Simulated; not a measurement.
# H$_{6}$N$_{2}$OSi (SMILES N[SiH](N)O): what the fields show

```xyz
10

N    -0.7210    1.0461   -0.2513
Si    0.5251    0.1206    0.1363
N    -0.3428   -1.0850    0.9025
O     1.0962   -0.5007   -1.2835
H    -0.4377    2.0367   -0.4072
H    -1.3652    1.1382    0.5602
H     1.5658    0.7939    0.9646
H    -0.9757   -1.4134    0.2640
H     0.3283   -1.8500    1.1032
H     0.4102   -0.3376   -1.9859
```

These are results of SCF SVWN5, Gaussian basis, not measurements.

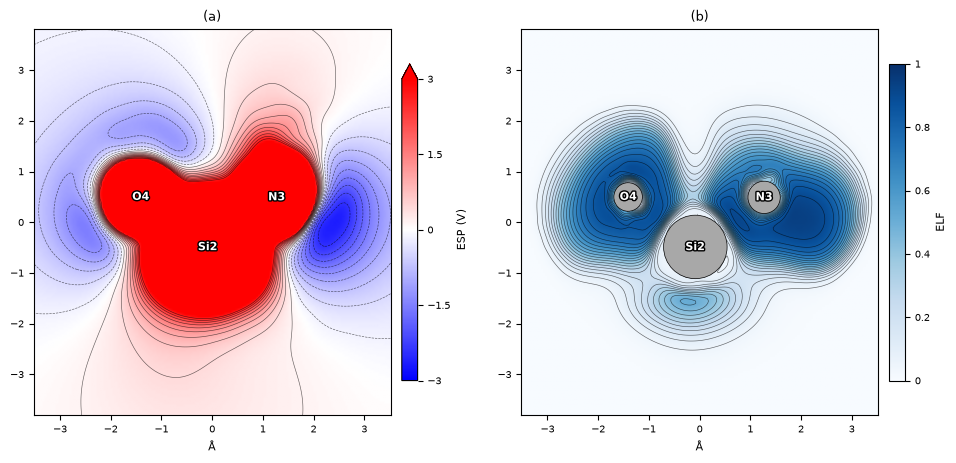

Figure 1. (a) molecular electrostatic potential; (b) electron localisation function on the plane of atoms N3, Si2 and O4. Grey discs cover the atomic cores in the ELF map.

Describe what can be read from this map.

Answer. The section cuts through Si, N and O sites.
Si–O (1.65 Å): the ELF peaks at about 0.90 between the atoms (a shared but strongly polarised pair).
Si–N (1.67 Å): the ELF peaks at about 0.90 between the atoms: a short, strongly polar bond.
The ELF also peaks beside O4 and N3, away from the bonds: lone-pair regions.
In this plane, outside the dense part of the molecule, the potential is most negative (−2.7 V) near N3.

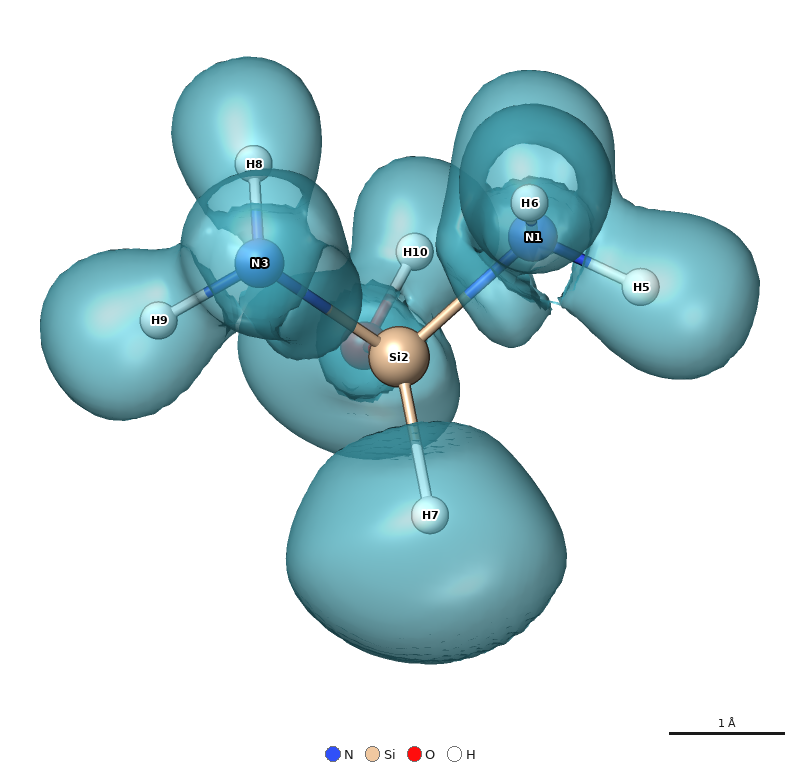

Figure 2. Isosurface of the electron localisation function at 0.75 (cyan), seen from one side. Only the valence region is drawn (cores and ρ < 0.01 e/Å³ removed).

Describe the localisation domains.

Answer. The surface consists of one region around a hydrogen nucleus, two joined regions spread over several atoms (H, N), in which their bonds and any lone pairs are merged and one joined region spread over several atoms (H, O), in which their bonds and any lone pairs are merged. Along the contacts the grid gives the following. Si–N (1.60 Å): the ELF peaks at about 0.90 between the atoms, as expected for a short, strongly polar bond.

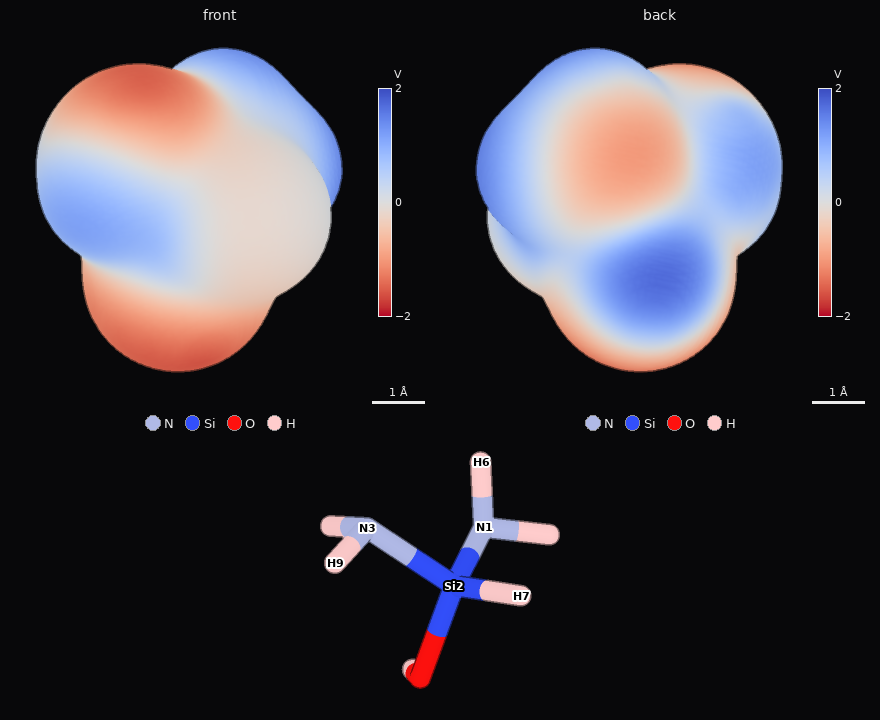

Figure 3. The molecular electrostatic potential painted on the density surface at 0.001 e/bohr³, seen from the front and from behind; the colour scale runs from red (negative) to blue (positive). The bare structure is drawn below in the same view.

Where is the surface potential most negative and most positive?

Answer. The most negative region (about −1.5 V) lies over O4, the most positive (about +1.7 V) over H10. O4 is a likely acceptor of a hydrogen bond.

The run behind this (10 atoms in its input) took 0.96 s (wall time) on one thread of Arm Neoverse V1. The host was shared with other jobs. The program was a development build.
